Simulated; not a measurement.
## Single-point calculation of Be3F2

Be3F2 (Pmmm, 5 atoms in the cell), computed with DFT PBE, scalar-relativistic, plane waves, PAW, spin-polarised.

The structure was made by a generator, so it may or may not be a known phase. Figures and captions count atoms from 1; the log counts them from 0 in places.

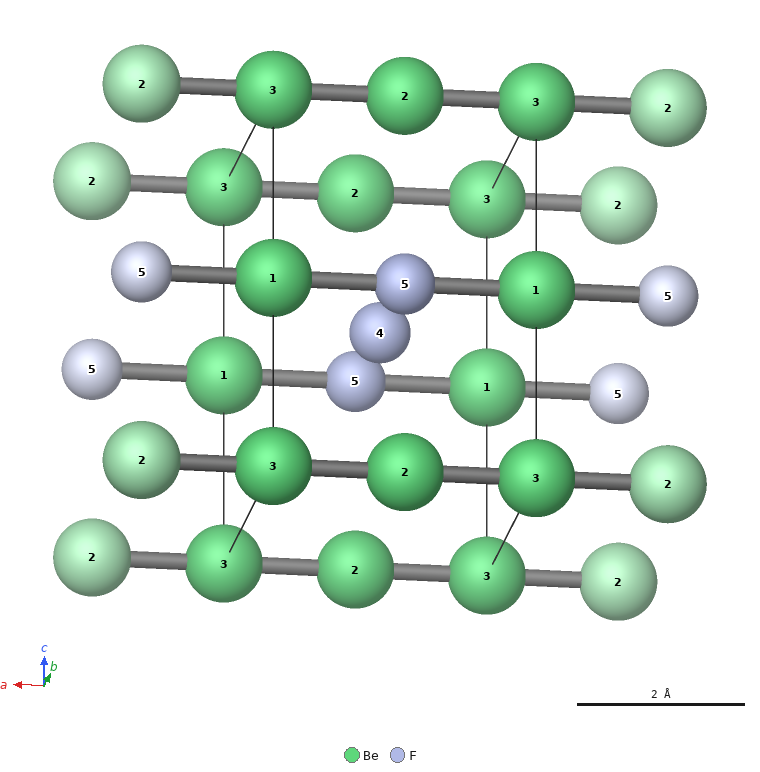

*The structure (ball-and-stick view of the cell of the calculation, seen at an oblique angle; neighbours outside the cell are drawn fainter; atoms are numbered from 1 in the order of the input).*

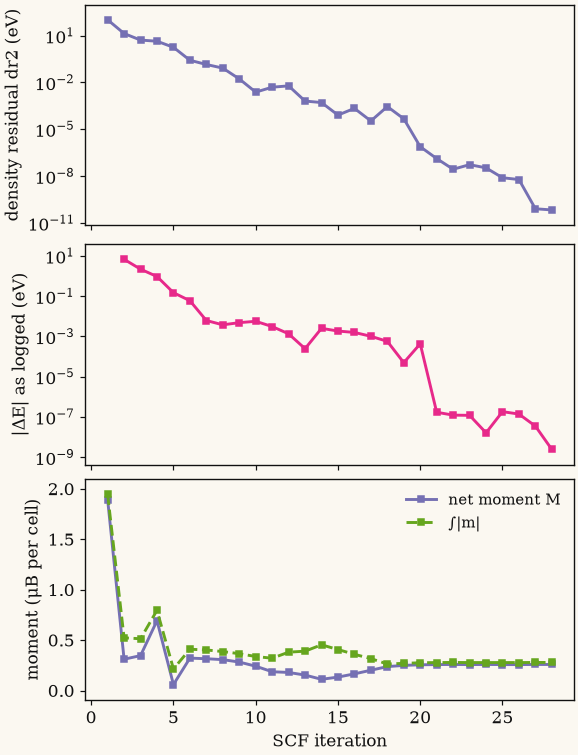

*Convergence of the self-consistent field: density residual dr2, size of the energy change and magnetic moment against the SCF iteration.*

The residual falls unevenly and jumps up by a factor of two or more 3 times on the way down. The net moment goes from 1.9 to 0.3 μB per cell.

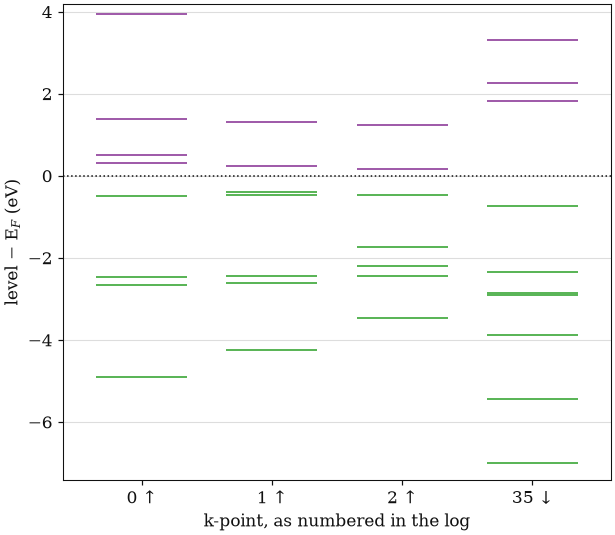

*Kohn–Sham levels near the Fermi level (dotted) at the few k-points that the log prints; levels within 0.02 eV of each other stand side by side.*

The system is metallic on the full mesh.

The input that produced these results follows, with the program's output.

## The input
```yaml
crystal:
  lattice:
    - [3.20150113, 0.0, 0.0]
    - [0.0, 3.93845029, 0.0]
    - [0.0, 0.0, 4.74788649]
  atoms:
    - { symbol: Be, position: [0.0, 0.0, 0.5] }
    - { symbol: Be, position: [0.5, 0.0, 0.0] }
    - { symbol: Be, position: [0.0, 0.0, 0.0] }
    - { symbol: F, position: [0.5, 0.5, 0.5], spin: 1.0 }
    - { symbol: F, position: [0.5, 0.0, 0.5], spin: 1.0 }
basis:
  ecutwfc: 420
kpoints:
  mp_grid: { grid: [6, 4, 4] }
hamiltonian:
  xc: pbe
scf:
  occupations: { method: gaussian, width: 0.1 }
  lower_state_search: "off"
output:
  forces: true
  stress: true
  eigenvalues: true
  populations: true
magnetization:
  spin_polarized: true
```

Launch command:
```bash
dft run input.yaml --threads 1 --pin off --max-ram 2560MiB --backend cpu --events-out ev --progress --plain --runs-dir out
```

## Log
```
Engine: dft, aarch64-unknown-linux-gnu
Pseudopotentials: kind: paw
Pseudopotential: Be, paw, valence charge 2, recommended cutoff 420 eV (normal), Be.paw
Pseudopotential: F, paw, valence charge 7, recommended cutoff 420 eV (normal), F.paw
Functional definition: PBE
  parameter kappa = 0.804
  parameter beta = 0.06672455060314922
  exchange = pbe_x(kappa = kappa, mu = beta*pi^2/3)
  correlation = pbe_c(beta = beta)
Crystal: 5 atoms, lattice volume = 59.866 Å³
Basis set: ecut = 420 eV, 1185 PW (Γ), exchange–correlation on 48×54×64 points (8 copies of the dense FFT grid, shifted against one another)
Bands: 16, of which v1, the nominal top of the filled ones, is band 10 counted from 1 (9 counted from 0)
Symmetry: 8 space group operations
Space group: Pmmm (ITA 47), of the structure as read, at distance tolerance 3.9e-5 Å
Magnetic group: BNS 47.249 (UNI 347), of the structure as read, at distance tolerance 3.9e-5 Å
k-points: 36 of 96
Non-local potential: Be, projectors of the file, l = 0: 2, l = 1: 2, l = 2: 1
Non-local potential: F, projectors of the file, l = 0: 2, l = 1: 2, l = 2: 1
PAW form: soft (Blöchl's): semilocal exchange-correlation on the pseudo side does not see the compensation charge
PAW one-centre angular grid: Be, 110 points (default); XC on 64 Gauss nodes
PAW one-centre angular grid: F, 110 points (default); XC on 64 Gauss nodes
Starting moments: Σ|m| = 2 μB on 2 of 5 sites
Initial wavefunctions: pseudopotential atomic-orbital guess
Functional: x = pbe(κ = 0.804, μ = 0.2195149727645171), c = pbe(β = 0.06672455060314922)
SCF iter   1: F=—  HF=-1895.897138 eV  |F-HF|=—  |Δ(HF+E_count)|=         —  Δρ=1.71e-1 (↑1.48e-1 ↓1.71e-1)  dr2=1.03e2  dr2_m=1.41e0  M=1.892 μB ∫|m|=1.944 μB  β_m=0.30  ethr=3.10e-3  ⟨swp⟩=6.4  Hψ=7268  notcnv=0
preconditioner: auto → Kerker (q_TF=auto, 2.273 Å⁻¹)  [metal: Δε(μ)=0.011 eV  Ē_g=9.824 eV  σ=0.100 eV  W_gap=0.06  n_scr=10 (ndim 8)  ℏωp=20.4 eV  f_vac=0.000  D(μ)=2.20/eV (n_scr^D=18)]
spin=Collinear: Kerker preconditioning applied to the charge; magnetization (m = ρ↑ − ρ↓) channel mixes plain (no charge-response kernel on spin).
SCF iter   2: F=—  HF=-1889.190864 eV  |F-HF|=—  |Δ(HF+E_count)|=    6.71e0  Δρ=1.20e-1 (↑6.63e-2 ↓1.20e-1)  dr2=1.36e1  dr2_m=1.47e0  M=0.310 μB ∫|m|=0.522 μB  β_m=0.30  ethr=3.10e-3  ⟨swp⟩=3.5  Hψ=3571  notcnv=0  defer=87
SCF iter   3: F=—  HF=-1887.016669 eV  |F-HF|=—  |Δ(HF+E_count)|=    2.17e0  Δρ=6.53e-2 (↑4.03e-2 ↓6.53e-2)  dr2=5.16e0  dr2_m=6.66e-1  M=0.346 μB ∫|m|=0.513 μB  β_m=0.30  ethr=3.10e-3  ⟨swp⟩=2.2  Hψ=2727  notcnv=0  defer=98
SCF iter   4: F=—  HF=-1886.078778 eV  |F-HF|=—  |Δ(HF+E_count)|=   9.38e-1  Δρ=4.63e-2 (↑4.58e-2 ↓4.63e-2)  dr2=4.36e0  dr2_m=2.58e-1  M=0.692 μB ∫|m|=0.795 μB  β_m=0.30  ethr=3.10e-3  ⟨swp⟩=2.9  Hψ=2891  notcnv=0  defer=96
SCF iter   5: F=—  HF=-1885.931041 eV  |F-HF|=—  |Δ(HF+E_count)|=   1.48e-1  Δρ=5.89e-2 (↑2.35e-2 ↓5.89e-2)  dr2=1.78e0  dr2_m=6.56e-1  M=0.059 μB ∫|m|=0.214 μB  β_m=0.30  ethr=3.10e-3  ⟨swp⟩=2.6  Hψ=2790  notcnv=0  defer=65
SCF iter   6: F=—  HF=-1885.872078 eV  |F-HF|=—  |Δ(HF+E_count)|=   5.90e-2  Δρ=1.64e-2 (↑1.54e-2 ↓1.64e-2)  dr2=2.63e-1  dr2_m=1.10e-1  M=0.321 μB ∫|m|=0.409 μB  β_m=0.30  ethr=3.10e-3  ⟨swp⟩=2.0  Hψ=1970  notcnv=0  defer=74
SCF iter   7: F=—  HF=-1885.865934 eV  |F-HF|=—  |Δ(HF+E_count)|=   6.14e-3  Δρ=1.79e-2 (↑1.79e-2 ↓8.30e-3)  dr2=1.41e-1  dr2_m=6.03e-2  M=0.315 μB ∫|m|=0.402 μB  β_m=0.30  ethr=1.32e-3  ⟨swp⟩=2.0  Hψ=2102  notcnv=0  defer=76
SCF iter   8: F=—  HF=-1885.869676 eV  |F-HF|=—  |Δ(HF+E_count)|=   3.74e-3  Δρ=1.07e-2 (↑1.07e-2 ↓7.75e-3)  dr2=8.26e-2  dr2_m=3.46e-2  M=0.306 μB ∫|m|=0.386 μB  β_m=0.30  ethr=7.06e-4  ⟨swp⟩=2.3  Hψ=1888  notcnv=0  defer=64
Mixer restart at iter 8: flushing history
spin-set hold released at iteration 8 (site moments contracting): the magnetisation degrees of freedom join the quasi-Newton model from the next iteration; the mixer history was flushed
SCF iter   9: F=—  HF=-1885.864877 eV  |F-HF|=—  |Δ(HF+E_count)|=   4.80e-3  Δρ=7.15e-3 (↑6.38e-3 ↓7.15e-3)  dr2=1.68e-2  dr2_m=2.29e-2  M=0.282 μB ∫|m|=0.365 μB  β_m=0.51  ethr=4.13e-4  ⟨swp⟩=1.2  Hψ=1108  notcnv=0  defer=64
SCF iter  10: F=—  HF=-1885.870491 eV  |F-HF|=—  |Δ(HF+E_count)|=   5.61e-3  Δρ=3.72e-3 (↑3.72e-3 ↓3.10e-3)  dr2=2.39e-3  dr2_m=5.87e-3  M=0.241 μB ∫|m|=0.337 μB  β_m=0.63  ethr=8.39e-5  ⟨swp⟩=1.8  Hψ=1637  notcnv=0  defer=62
SCF iter  11: F=—  HF=-1885.873569 eV  |F-HF|=—  |Δ(HF+E_count)|=   3.08e-3  Δρ=3.22e-3 (↑1.36e-3 ↓3.22e-3)  dr2=4.94e-3  dr2_m=1.95e-3  M=0.186 μB ∫|m|=0.320 μB  β_m=0.80  ethr=1.19e-5  ⟨swp⟩=2.2  Hψ=1842  notcnv=0  defer=62
SCF iter  12: F=—  HF=-1885.874907 eV  |F-HF|=—  |Δ(HF+E_count)|=   1.34e-3  Δρ=3.51e-3 (↑7.86e-4 ↓3.51e-3)  dr2=6.01e-3  dr2_m=1.85e-3  M=0.179 μB ∫|m|=0.380 μB  β_m=0.69  ethr=1.19e-5  ⟨swp⟩=2.3  Hψ=2022  notcnv=0  defer=62
SCF iter  13: F=—  HF=-1885.875152 eV  |F-HF|=—  |Δ(HF+E_count)|=   2.45e-4  Δρ=1.56e-3 (↑1.05e-3 ↓1.56e-3)  dr2=6.39e-4  dr2_m=7.55e-4  M=0.153 μB ∫|m|=0.390 μB  β_m=0.84  ethr=1.19e-5  ⟨swp⟩=1.2  Hψ=1254  notcnv=0  defer=62
SCF iter  14: F=—  HF=-1885.877659 eV  |F-HF|=—  |Δ(HF+E_count)|=   2.51e-3  Δρ=1.64e-3 (↑1.31e-3 ↓1.64e-3)  dr2=5.13e-4  dr2_m=1.05e-3  M=0.111 μB ∫|m|=0.453 μB  β_m=0.92  ethr=3.20e-6  ⟨swp⟩=2.0  Hψ=1690  notcnv=0  defer=62
SCF iter  15: F=—  HF=-1885.875821 eV  |F-HF|=—  |Δ(HF+E_count)|=   1.84e-3  Δρ=1.26e-3 (↑1.26e-3 ↓1.06e-3)  dr2=8.07e-5  dr2_m=7.34e-4  M=0.133 μB ∫|m|=0.406 μB  β_m=0.96  ethr=2.56e-6  ⟨swp⟩=2.1  Hψ=1630  notcnv=0  defer=62
SCF iter  16: F=—  HF=-1885.874254 eV  |F-HF|=—  |Δ(HF+E_count)|=   1.57e-3  Δρ=1.03e-3 (↑1.03e-3 ↓9.33e-4)  dr2=2.17e-4  dr2_m=4.88e-4  M=0.165 μB ∫|m|=0.359 μB  β_m=0.36  ethr=4.03e-7  ⟨swp⟩=2.5  Hψ=1798  notcnv=0  defer=62
SCF iter  17: F=—  HF=-1885.873247 eV  |F-HF|=—  |Δ(HF+E_count)|=   1.01e-3  Δρ=6.63e-4 (↑5.70e-4 ↓6.63e-4)  dr2=3.39e-5  dr2_m=2.02e-4  M=0.201 μB ∫|m|=0.316 μB  β_m=0.84  ethr=4.03e-7  ⟨swp⟩=2.3  Hψ=1715  notcnv=0  defer=62
SCF iter  18: F=—  HF=-1885.872681 eV  |F-HF|=—  |Δ(HF+E_count)|=   5.66e-4  Δρ=5.04e-4 (↑3.16e-4 ↓5.04e-4)  dr2=2.84e-4  dr2_m=4.37e-5  M=0.237 μB ∫|m|=0.263 μB  β_m=0.92  ethr=1.69e-7  ⟨swp⟩=3.0  Hψ=2013  notcnv=0  defer=62
SCF iter  19: F=—  HF=-1885.872632 eV  |F-HF|=—  |Δ(HF+E_count)|=   4.97e-5  Δρ=2.16e-4 (↑1.10e-4 ↓2.16e-4)  dr2=4.68e-5  dr2_m=6.34e-6  M=0.249 μB ∫|m|=0.269 μB  β_m=0.90  ethr=1.69e-7  ⟨swp⟩=2.1  Hψ=1486  notcnv=0  defer=62
SCF iter  20: F=—  HF=-1885.873061 eV  |F-HF|=—  |Δ(HF+E_count)|=   4.29e-4  Δρ=4.29e-5 (↑2.10e-5 ↓4.29e-5)  dr2=7.60e-7  dr2_m=3.69e-7  M=0.255 μB ∫|m|=0.275 μB  β_m=0.95  ethr=1.69e-7  ⟨swp⟩=2.3  Hψ=1606  notcnv=0  defer=62
SCF iter  21: F=—  HF=-1885.873060 eV  |F-HF|=—  |Δ(HF+E_count)|=   1.71e-7  Δρ=1.70e-5 (↑7.01e-6 ↓1.70e-5)  dr2=1.32e-7  dr2_m=5.77e-8  M=0.257 μB ∫|m|=0.277 μB  β_m=0.98  ethr=3.80e-9  ⟨swp⟩=2.1  Hψ=1704  notcnv=0  defer=62
iter 22 did not close the SCF: its close was put off for a magnetic moment that had not settled (scf_convergence_deferred on its scf_iter line)
SCF iter  22: F=-1885.873061 eV  HF=-1885.873061 eV  |F-HF|=2.47e-8  |Δ(HF+E_count)|=   1.23e-7  Δρ=7.97e-6 (↑5.50e-6 ↓7.97e-6)  dr2=2.73e-8  dr2_m=2.16e-8  M=0.258 μB ∫|m|=0.278 μB  β_m=0.99  ethr=5.00e-10  ⟨swp⟩=8.7  Hψ=5298  notcnv=0
iter 23 did not close the SCF: its close was put off for a magnetic moment that had not settled (scf_convergence_deferred on its scf_iter line)
SCF iter  23: F=-1885.873061 eV  HF=-1885.873061 eV  |F-HF|=1.35e-8  |Δ(HF+E_count)|=   1.20e-7  Δρ=8.77e-6 (↑2.14e-6 ↓8.77e-6)  dr2=5.38e-8  dr2_m=1.50e-8  M=0.257 μB ∫|m|=0.277 μB  β_m=0.99  ethr=1.36e-10  ⟨swp⟩=2.6  Hψ=4297  notcnv=0
iter 24 did not close the SCF: its close was put off for a magnetic moment that had not settled (scf_convergence_deferred on its scf_iter line)
SCF iter  24: F=-1885.873061 eV  HF=-1885.873061 eV  |F-HF|=1.78e-8  |Δ(HF+E_count)|=   1.63e-8  Δρ=6.68e-6 (↑1.95e-6 ↓6.68e-6)  dr2=3.35e-8  dr2_m=7.03e-9  M=0.258 μB ∫|m|=0.277 μB  β_m=0.95  ethr=1.36e-10  ⟨swp⟩=1.8  Hψ=3298  notcnv=0
iter 25 did not close the SCF: its close was put off for a magnetic moment that had not settled (scf_convergence_deferred on its scf_iter line)
SCF iter  25: F=-1885.873061 eV  HF=-1885.873061 eV  |F-HF|=8.73e-8  |Δ(HF+E_count)|=   1.83e-7  Δρ=1.15e-5 (↑9.49e-6 ↓1.15e-5)  dr2=7.79e-9  dr2_m=5.93e-8  M=0.257 μB ∫|m|=0.277 μB  β_m=0.98  ethr=1.36e-10  ⟨swp⟩=2.1  Hψ=3635  notcnv=0
iter 26 did not close the SCF: its close was put off for a magnetic moment that had not settled (scf_convergence_deferred on its scf_iter line)
SCF iter  26: F=-1885.873061 eV  HF=-1885.873061 eV  |F-HF|=1.86e-8  |Δ(HF+E_count)|=   1.39e-7  Δρ=5.43e-6 (↑5.43e-6 ↓5.26e-6)  dr2=6.00e-9  dr2_m=1.41e-8  M=0.257 μB ∫|m|=0.277 μB  β_m=0.99  ethr=3.90e-11  ⟨swp⟩=1.8  Hψ=3411  notcnv=0
iter 27 did not close the SCF: its close was put off for a magnetic moment that had not settled (scf_convergence_deferred on its scf_iter line)
SCF iter  27: F=-1885.873061 eV  HF=-1885.873061 eV  |F-HF|=2.03e-9  |Δ(HF+E_count)|=   3.50e-8  Δρ=1.46e-6 (↑1.45e-6 ↓1.46e-6)  dr2=8.02e-11  dr2_m=1.15e-9  M=0.258 μB ∫|m|=0.278 μB  β_m=0.99  ethr=3.00e-11  ⟨swp⟩=1.9  Hψ=3337  notcnv=0
SCF iter  28: F=-1885.873061 eV  HF=-1885.873061 eV  |F-HF|=3.41e-11  |Δ(HF+E_count)|=   2.43e-9  Δρ=3.57e-7 (↑1.99e-7 ↓3.57e-7)  dr2=6.75e-11  dr2_m=3.42e-11  M=0.258 μB ∫|m|=0.278 μB  ethr=1.00e-12  ⟨swp⟩=1.0  Hψ=3462  notcnv=0
The SCF converged. Along the directions that its mixing steps explored, a Ritz value of the dielectric operator 1 − χ₀K read negative at each of the last 4 readings (its real part and the size of its imaginary part sum to between -0.48 and -0.47).
SCF 1 converged in 28 iterations: F = -1885.873061 eV  dr2 = 6.75e-11
  greatest PAW one-centre occupation: 0.938 electrons in one spin orbital (limit 2), on the F atom at site 4 (counted from 0), in its partial waves of l = 0
No search for a lower state was made along the close's negative reading: the deck asks for none (scf.lower_state_search: off) (following: asked_to_warn; scf.lower_state_search in the input reference).
SCF converged after 28 iterations
Magnetization: 0.2581 μB (10.1291 up, 9.8709 down)
Absolute magnetization: 0.2782 μB (∫|ρ↑−ρ↓|, with the PAW one-centre terms)
Spin contamination: 0.0168 ħ² per cell (⟨S²⟩ above its minimum at these occupations)
Per-site moments (μB) at R_I (Å): [(0.00030900438949368853, 0.6603096080625), (0.003125763648714194, 0.6603096080625), (0.00472993206264157, 0.6603096080625), (0.16017853396420892, 0.8123053723125), (0.06868401851019329, 0.6603096080625)]
Free energy (F): -1885.873061 eV
Harris-Foulkes:  -1885.873061 eV  (|F-HF|=3.41e-11)
Internal energy: -1885.858010 eV  (E = F + TS)
E sigma→0 (E₀):  -1885.865535 eV
Entropy (-TS):   -0.015051 eV (-3.010 meV/atom)
Fermi energy:    2.988649 eV
--- Per-component energies (eV) ---
  E_band       = -104.278983
  E_kinetic    = 472.780970
  E_local      = -1707.642349  (includes V_loc(G=0)·N_el)
  E_nonlocal   = 167.628218
  E_hartree    = 680.885147
  E_xc         = -214.870353
  E_vxc        = -261.566887  (∫ρ·V_xc dr)
  E_paw        = -580.698923  (= ΣΔE_a)
  E_vpaw       = -137.253547  (= ΣTr[D̂ρ^β])
  E_aug_tail   = 0.004142  (compensation charges beyond the density's cutoff)
  E_ewald      = -703.944862
  E_smearing   = -0.015051  (= −TS)
  E_closure    = 0.000000  (closes the sum)
  Σ components = -1885.873061   (vs F -1885.873061, Δ=0.00e0)
--- Forces (eV/Å), atoms counted from 1 ---
  atom   1  Be    -0.00000000     0.00000000     0.00000000
  atom   2  Be    -0.00000000     0.00000000     0.00000000
  atom   3  Be     0.00000000    -0.00000000     0.00000000
  atom   4  F      0.00000000     0.00000000     0.00000000
  atom   5  F      0.00000000    -0.00000000     0.00000000
  max |Σ_I F_I| component: 3.44e-29 eV/Å
--- Stress (GPa, compression-positive) ---
       50.529233       0.000000      -0.000000
        0.000000      25.916277      -0.000000
       -0.000000      -0.000000       5.520294
  P = ⅓ Tr σ = 27.3219 GPa (273.219 kbar)
--- Band table (eV; the first three rows and the last of 72) ---
  k-point 0 ↑: bands = ["-22.9345", "-18.2214", "-6.3115", "-5.1999", "-4.7894", "-1.9213", "0.3337", "0.5308", "2.5074", "3.3095", "3.4848", "4.3626", "6.9197", "10.4601", "10.7034", "12.4196"]
  k-point 1 ↑: bands = ["-22.9345", "-18.2208", "-6.3036", "-5.1881", "-5.0256", "-1.2587", "0.3728", "0.5347", "2.5117", "2.5851", "3.2363", "4.2982", "7.7548", "10.0771", "10.4142", "11.9293"]
  k-point 2 ↑: bands = ["-22.9344", "-18.2201", "-6.2954", "-5.2134", "-5.1762", "-0.4886", "0.5386", "0.7921", "1.2629", "2.5171", "3.1645", "4.2323", "9.2755", "9.3047", "9.6924", "11.8318"]
  k-point 35 ↓: bands = ["-22.6953", "-18.3229", "-6.1693", "-4.0126", "-2.4489", "-0.8850", "0.0706", "0.1361", "0.6550", "2.2520", "4.8203", "5.2410", "6.3071", "7.2351", "8.2437", "9.5950"]
--- Löwdin populations: 5 sites ---
  site symbol       q [e]    m [muB]
     0     Be      0.6416     0.0017
     1     Be      1.3850     0.0034
     2     Be      1.5256     0.0035
     3      F      7.6393     0.1652
     4      F      7.6467     0.0646
  spilling = 0.058086 (of n_electrons = 20.000000)
```

## File populations.tsv
```
# site	symbol	l	j	q_up	q_dn
# orbitals = lowdin
# n_electrons = 20.000000
# spilling = 0.058086
0	Be	0_2S	-	0.321666	0.319945
1	Be	0_2S	-	0.694208	0.690811
2	Be	0_2S	-	0.764553	0.761067
3	F	0_2S	-	0.994591	0.994357
3	F	1_2P	-	2.907685	2.742700
4	F	0_2S	-	0.972235	0.971974
4	F	1_2P	-	2.883403	2.819087
```

## Key numbers

| quantity | value |
| --- | --- |
| outcome | converged |
| space group (tolerance 0.01 Å) | Pmmm (47) |
| electrons treated | 20 |
| free energy | −1885.8731 eV |
| Fermi energy | 2.989 eV |
| gap on the k-point mesh | none (metallic) |
| net moment of the cell | 0.26 μB |
| integrated absolute moment | 0.28 μB |
| pressure | 27.32 GPa |
| largest force (length of the vector) | under 0.001 eV/Å |
| hardware | 1 thread of Arm Neoverse V2, 24 GiB of memory available, shared host |
| wall time | 9.6 s |
| peak memory | 0.32 GiB |

## Notes

The electronic state found may not be the lowest one. Warnings of the run: a screening estimate came out negative during mixing.
